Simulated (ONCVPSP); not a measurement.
## Run report: Te, pseudopotential generation

Tellurium (Te, Z = 52), core [Kr] 4d10, reference valence 5s2 5p4, valence charge 6. Level asked for: ONCV potential, Wu-Cohen, scalar-relativistic, made with ONCVPSP 4.0.1.

### Input file
```
# ATOM AND REFERENCE CONFIGURATION
# atsym  z   nc   nv     iexc    psfile
  Te 52.00    9    2  -118130      upf
#
#   n    l    f
    1    0    2.00
    2    0    2.00
    2    1    6.00
    3    0    2.00
    3    1    6.00
    3    2   10.00
    4    0    2.00
    4    1    6.00
    4    2   10.00
    5    0    2.00
    5    1    4.00
#
# PSEUDOPOTENTIAL AND OPTIMIZATION
# lmax
    2
#
#   l,   rc,      ep,       ncon, nbas, qcut
    0    1.65    0.00    4    7    4.10
    1    2.30    0.00    4    8    3.60
    2    2.50    0.06    3    8    4.00
#
# LOCAL POTENTIAL
# lloc, lpopt,  rc(5),   dvloc0
    4    5    1.30    0.00
#
# VANDERBILT-KLEINMAN-BYLANDER PROJECTORs
# l, nproj, debl
    0    2    2.30
    1    2    3.40
    2    2    3.60
#
# MODEL CORE CHARGE
# icmod, fcfact, rcfact
    0    0.00    0.00
#
# LOG DERIVATIVE ANALYSIS
# epsh1, epsh2, depsh
   -2.00    5.00    0.02
#
# OUTPUT GRID
# rlmax, drl
    6.00    0.01
#
# TEST CONFIGURATIONS
# ncnf
    4
# nvcnf
#   n    l    f
    2
    5    0    2.00
    5    1    3.00
#
    2
    5    0    2.00
    5    1    2.00
#
    2
    5    0    2.00
    5    1    1.00
#
    2
    5    0    0.00
    5    1    6.00
#
```

Run as:
```bash
oncvpsp.x < Te.dat > Te.out
```

### The program's output (extracts)
```
ONCVPSP  (Optimized Norm-Conservinng Vanderbilt PSeudopotential)
scalar-relativistic version 4.0.1

#   n    l    f        energy (Ha)
    1    0    2.00    -1.1622052E+03
    2    0    2.00    -1.7822079E+02
    2    1    6.00    -1.6001614E+02
    3    0    2.00    -3.5458786E+01
    3    1    6.00    -2.9540528E+01
    3    2   10.00    -2.0581859E+01
    4    0    2.00    -6.0344312E+00
    4    1    6.00    -4.1994181E+00
    4    2   10.00    -1.5279762E+00
    5    0    2.00    -5.5716794E-01
    5    1    4.00    -2.1931720E-01

Reference configufation results
  iterations    26
  all-electron total energy (Ha)   -6.79370683D+03

Begin loop to  construct optimized pseudo wave functions
and semi-local pseudopoentials for all angular momenta

   Wellstate for l =  0  n =  7
     eigenvalue =   1.7428
     asymptotic potential =   2.2428
     half-point radius =  4.1689

Calculating optimized projector #   1

 for l=   0

    Fraction of norm inside rc  0.282585
    Optimizing pswf for qcut=   4.11 a_B^-1,  ecut=   8.44 Ha
    Residual kinetic energy error=  7.74D-04 Ha
 ERROR pspot:  first pseudo wave function has node,          program will stop
 ERROR pspot: try changing psp parameters for this l
```

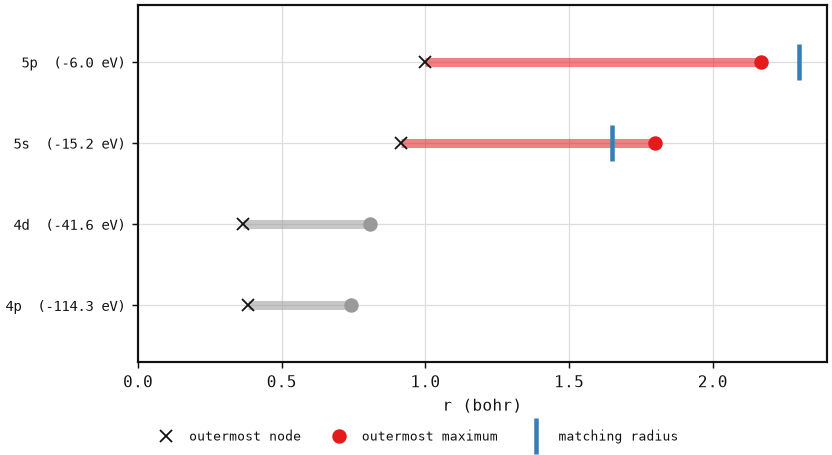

Fig. 1: Outer shells of the all-electron reference atom: each bar runs from the outermost node (or the nucleus) to the outermost maximum of u(r); the tick is the radius chosen for the pseudo-wave. Shells without a tick have no pseudo-wave of their own. Levels, nodes and maxima are from ld1.x, scalar-relativistic.

- Radii against the shells: 5s: 1.65 bohr, between node and maximum; 5p: 2.30 bohr, outside the maximum.

### Outcome

```tsv
quantity	value
outcome	ended with an error
hardware	1 CPU thread, shared host
```

### What went wrong

The generator stopped with the message “ERROR pspot: first pseudo wave function has node, program will stop”. In words: the optimised pseudo-wave of the first projector has a node, so the radial equation cannot be inverted for a potential. It was at work on the s channel when it stopped.

Time and hardware: the ONCVPSP run behind this lasted 0.2 s of wall time on one thread (processor not recorded).
